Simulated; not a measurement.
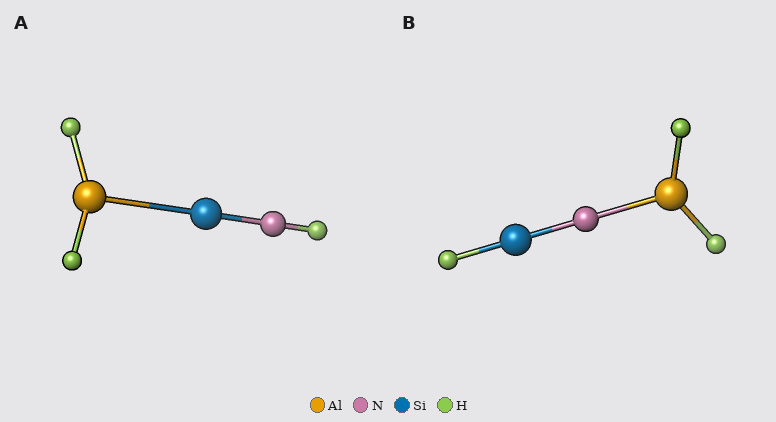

2 stationary structures of one formula. State: charge +1, singlet. Geometries: PBE0-D4/def2-TZVP. Electronic energies: RHF-CCSD(T) (frozen core)/def2-TZVPP, without zero-point energy. No frequency run is at hand to confirm each as a minimum.

> Rank them by energy, lowest first.

A is lowest; B lies 0.358 eV above it.

Give E(B) − E(A) in eV at these levels too: ωB97M-V/def2-TZVPP; PBE-D4/def2-TZVPP; r2SCAN-D4/def2-TZVPP; RHF-CCSD(T) (frozen core)/def2-TZVPP; PBE0-D4/def2-TZVPP; B3LYP-D4/def2-TZVPP; PBE0-D4/def2-TZVP.

```csv
level,E(B) − E(A) (eV)
ωB97M-V/def2-TZVPP,+0.405
PBE-D4/def2-TZVPP,+0.446
r2SCAN-D4/def2-TZVPP,+0.335
RHF-CCSD(T) (frozen core)/def2-TZVPP,+0.358
PBE0-D4/def2-TZVPP,+0.463
B3LYP-D4/def2-TZVPP,+0.359
PBE0-D4/def2-TZVP,+0.447
```

Time and hardware: 14 timed runs behind this (inputs of 6 atoms) needed 1.2 to 14 s of wall time each (median 3.2 s), on 2 threads of Arm Neoverse V2. The hosts were shared, and the program was a development build.
